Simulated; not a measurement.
## Electronic structure of C2H6AlCl in real space

The calculation's input:

```
crystal:
  periodic: [false, false, false]
  atoms:
    - {symbol: C, position_ang: [-0.591973, 2.157666, -0.947671]}
    - {symbol: C, position_ang: [0.593428, 1.351790, -0.387174]}
    - {symbol: Al, position_ang: [0.565262, -0.580219, -0.686826]}
    - {symbol: Cl, position_ang: [-1.077561, -1.409527, -1.748679]}
    - {symbol: H, position_ang: [-0.490141, 3.225667, -0.732736]}
    - {symbol: H, position_ang: [-0.676741, 2.046413, -2.031532]}
    - {symbol: H, position_ang: [-1.541498, 1.824875, -0.521101]}
    - {symbol: H, position_ang: [0.684656, 1.511079, 0.696300]}
    - {symbol: H, position_ang: [1.540008, 1.730296, -0.797449]}
    - {symbol: H, position_ang: [1.663724, -1.602739, -0.208345]}
basis:
  gaussian:
    orbitals: def2-TZVPD
hamiltonian:
  xc: pbe0
output: {forces: true, orbitals: {seedname: orbitals}}
```

Run with:

```sh
dft run input.yaml --threads 2 --pin off --max-ram 4350MiB --events-out events.jsonl --progress --plain --runs-dir runs
```

Geometry: B3LYP-D3(BJ)/6-311G**.

Method: isolated molecule in a Gaussian basis; Kohn-Sham density functional theory, functional PBE0.

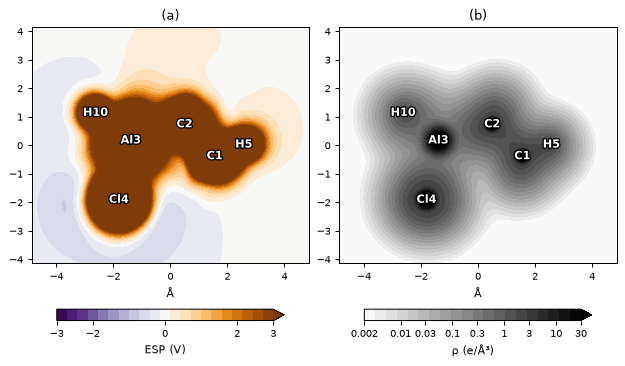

Figure 1. (a) electrostatic potential; (b) total electron density on the plane of atoms C2, Al3 and H10.

**What does the map show?**

The section cuts through C, Al, Cl and H sites.
C–C (1.54 Å): ρ is about 1.6 e/Å³ halfway.
C–Al (1.96 Å): the density is about 0.74 e/Å³ at the midpoint.
Al–Cl (2.12 Å): ρ is about 0.7 e/Å³ halfway.
C–H (1.09 Å): the density is about 2 e/Å³ at the midpoint.
Al–H (1.58 Å): ρ at the midpoint is about 0.57 e/Å³.
In this plane, outside the dense part of the molecule, the potential is most negative (−0.7 V) near Cl4.

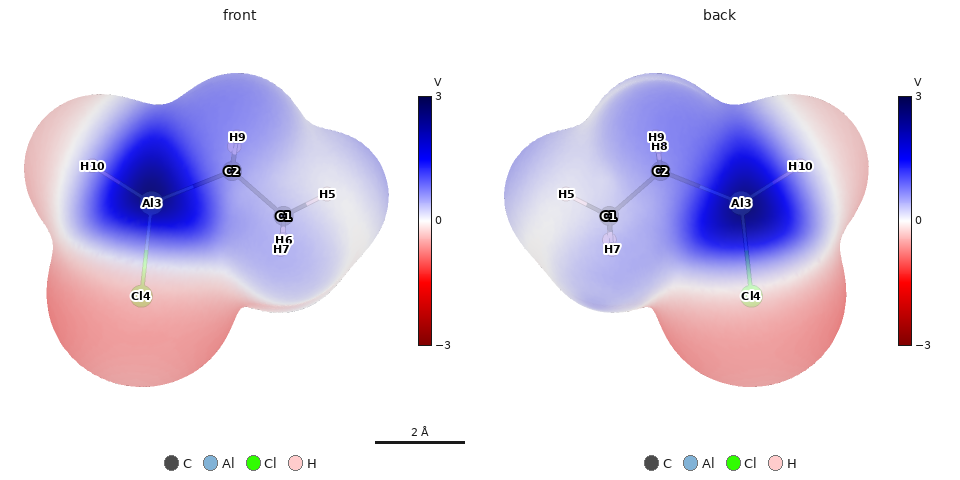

Figure 2. The molecular electrostatic potential painted on the density surface at 0.001 e/bohr³, seen from the front and from behind; red is negative and blue positive.

**Where is the surface potential most negative and most positive?**

The most negative region (about −0.7 V, or −16 kcal/mol for a unit charge) lies over Cl4, the most positive (about +2.5 V, or +58 kcal/mol for a unit charge) over Al3.

**How polar is the molecule by this calculation?**

Its dipole moment is 2.04 D.

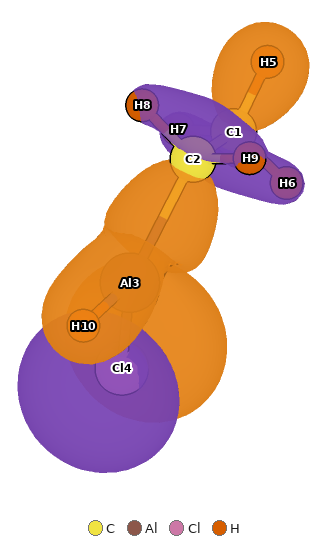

Figure 3. The HOMO−1 at ±0.1 Å⁻³ᐟ² (orange and purple are the two phases), seen at an oblique angle.

**What is the character of this orbital?**

It lies mainly on Cl4 (about 70 %) and Al3 (about 10 %); largely a lone pair of Cl4. Its energy is −9.06 eV.

Cost: the run behind this (10 atoms in its input) took 7.8 s on 2 threads of Arm Neoverse V1. The host was shared, and the program was a development build.
